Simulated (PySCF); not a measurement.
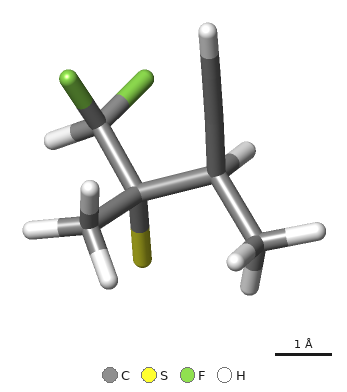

C₇H₉F₂S (charge −1), before the relaxation. The picture is a stick view, seen at a tilt.

The start comes from GFN2-xTB.

The calculation used PBE0-D3(BJ)/def2-SVP geometry optimisation, gas phase in PySCF 2.14.0, density-fitted response routines.

```xyz
19

C     2.1082    1.6828   -0.2231
C     1.4072    0.7352   -0.4393
C     0.5511   -0.4091   -0.6670
C     1.2055   -1.6879   -0.1426
C    -0.8546   -0.2025   -0.0410
C    -0.7770   -0.0106    1.4751
S    -1.9409   -1.5986   -0.4426
C    -1.5307    1.0263   -0.6433
F    -1.1101    2.2254   -0.0991
F    -1.3069    1.1815   -1.9744
H     2.7076    2.5261   -0.0462
H     0.3937   -0.5208   -1.7475
H     0.4589   -2.4802   -0.1799
H     2.0602   -1.9627   -0.7598
H     1.5439   -1.5607    0.8842
H    -1.7558    0.2823    1.8534
H    -0.5049   -0.9543    1.9411
H    -0.0463    0.7564    1.7384
H    -2.6191    0.9806   -0.4941
```

> Where does the relaxation end?

H11 moves most after the best rigid fit: 0.20 Å. Largest moves by element: H 0.20 Å, C 0.13 Å, F 0.10 Å, S 0.03 Å. Near-neighbour distances that change, for instance: C1–H11 1.050 → 1.072 Å, C2–C3 1.447 → 1.464 Å, C1–C2 1.198 → 1.215 Å, C3–C5 1.553 → 1.566 Å. Among the angles between lasting bonds that change: C2–C3–C5 111.5° → 114.8°, C5–C3–H12 106.3° → 103.9°. Over 6 geometry steps the energy falls by 0.094 eV. The run took roughly 6 core-minutes on a shared host.

Final geometry:

```xyz
19

C     2.2311    1.6678   -0.2635
C     1.4455    0.7566   -0.4307
C     0.5461   -0.3809   -0.6321
C     1.2181   -1.6696   -0.1557
C    -0.8865   -0.2015   -0.0256
C    -0.8310   -0.0046    1.4898
S    -1.9400   -1.6237   -0.4647
C    -1.5581    1.0234   -0.6386
F    -1.0795    2.2163   -0.1406
F    -1.3747    1.1022   -1.9806
H     2.8925    2.4992   -0.1169
H     0.3650   -0.4787   -1.7155
H     0.4748   -2.4749   -0.2753
H     2.1251   -1.8790   -0.7446
H     1.5108   -1.5988    0.9037
H    -1.8462    0.1902    1.8682
H    -0.4972   -0.9415    1.9575
H    -0.1655    0.8243    1.7908
H    -2.6403    0.9824   -0.4331
```

The end point in the same view:

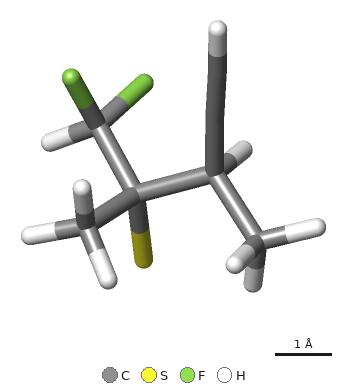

Limits of the set-up: the basis has no diffuse functions, which an anion needs.
